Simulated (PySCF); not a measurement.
**C5H6Cl2O (SMILES O=C1CCC(Cl)(Cl)C1): density, localisation and related maps**

```yaml
atoms:
  - { symbol: O, position_ang: [-1.1435, -1.9205, -1.3274] }
  - { symbol: C, position_ang: [-0.6003, -1.0460, -0.7168] }
  - { symbol: C, position_ang: [0.8820, -0.7352, -0.7211] }
  - { symbol: C, position_ang: [1.0994, 0.2412, 0.4319] }
  - { symbol: C, position_ang: [-0.2279, 0.9905, 0.5203] }
  - { symbol: Cl, position_ang: [-0.4660, 1.7514, 2.1131] }
  - { symbol: Cl, position_ang: [-0.2707, 2.2844, -0.7172] }
  - { symbol: C, position_ang: [-1.2889, -0.0525, 0.2070] }
  - { symbol: H, position_ang: [1.1135, -0.2680, -1.6811] }
  - { symbol: H, position_ang: [1.4766, -1.6437, -0.6419] }
  - { symbol: H, position_ang: [1.9383, 0.9153, 0.2708] }
  - { symbol: H, position_ang: [1.2597, -0.2981, 1.3668] }
  - { symbol: H, position_ang: [-2.1903, 0.3601, -0.2443] }
  - { symbol: H, position_ang: [-1.5827, -0.5794, 1.1179] }
```

Geometry: GFN2-xTB.

Method: PBE0/pcSseg-1, SCF density, gas phase, non-relativistic in PySCF 2.14.0.

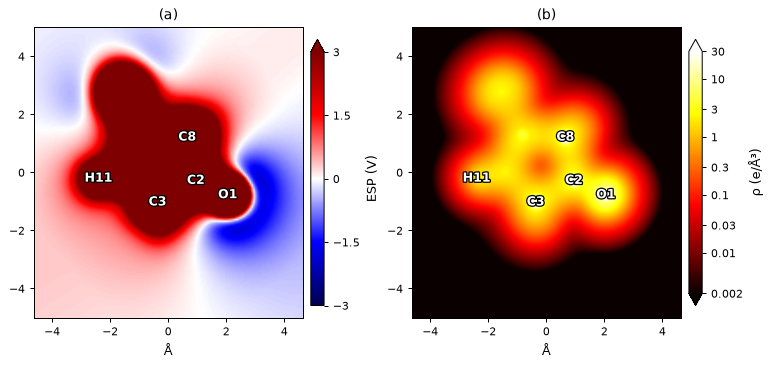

Figure 1. (a) electrostatic potential; (b) electron density on the plane of atoms O1, C2 and C8.

Q: Read the bonding off the picture.

A: The section cuts through O, C and H sites.
C–O (1.20 Å): the density is about 3.4 e/Å³ at the midpoint.
C–C (1.51 Å): ρ at the midpoint is about 1.7 e/Å³.
In this plane, outside the dense part of the molecule, the potential is most negative (−1.8 V) near O1.

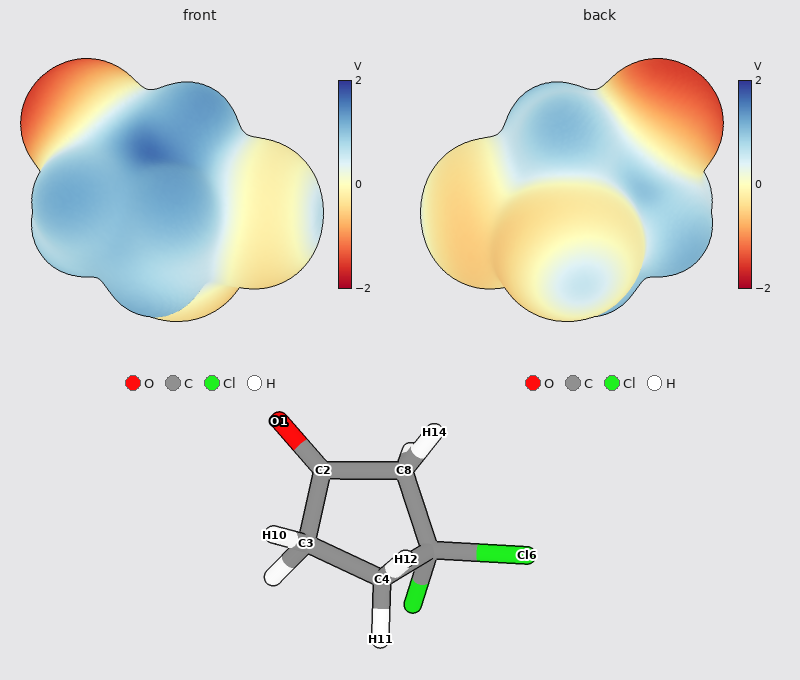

Figure 2. The molecular electrostatic potential painted on the density surface at 0.002 e/bohr³, seen from the front and from behind; the colour scale runs from red (negative) to blue (positive). The bare structure is drawn below in the same view.

Q: Where is the surface potential most negative and most positive?

A: The most negative region (about −1.5 V) lies over O1, the most positive (about +1.5 V) over C2, C4 and C8. Cl6 shows a σ-hole: about +0.6 V at the tip opposite its bond, against about −0.3 V on its flanks. Cl7 shows a σ-hole: about +0.6 V at the tip opposite its bond, against about −0.2 V on its flanks. O1 is a likely acceptor of a hydrogen bond.

Q: What dipole moment does the calculation give?

A: Its dipole moment is 1.97 D.

Run time: the PBE0/pcSseg-1 NMR shielding run behind this (14 atoms in its input) took 26 s of wall time on one thread of Arm Neoverse V2, with a peak memory of 0.82 GiB. The host was shared, so the time is rough.
